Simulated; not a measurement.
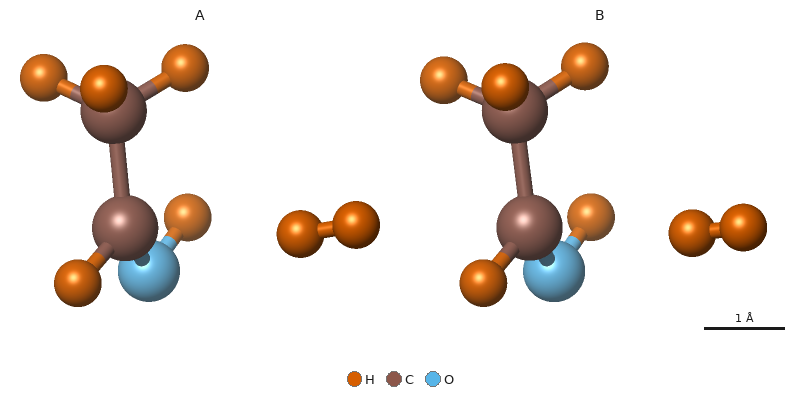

Two geometries of C2H7O (multiplicity 2), drawn at one scale. One is the start of a relaxation, the other its converged end. Style: ball-and-stick. Shown from a free direction.

All numbers below come from UKS PBE-D4/def2-SVP. (collinear spin; force threshold 0.03 eV/Å; at most 50 steps)

### Which one is relaxed?

Structure A is the relaxed one. The run was meant to prepare an end point of a later path (reaction) calculation, from a guessed geometry; whether the relaxed structure still is that end point isn't judged here. The energy falls by 2.10 kcal/mol in 2 geometry steps. The largest force component goes from 2.4 to 0.015 eV/Å. The atom that moves furthest after the best rigid fit is an H atom (0.19 Å). By element the largest moves are H 0.19 Å, O 0.08 Å, C 0.07 Å. Some distances before and after: H–H 0.710 → 0.775 Å. The run took 2.2 s on 2 threads of AMD EPYC 9B45 (Zen 5), on a shared host, peak memory 0.17 GiB.

Limits of the set-up: the start holds two separate molecules, 2.4 Å apart at their closest, whose relative position is a soft coordinate.
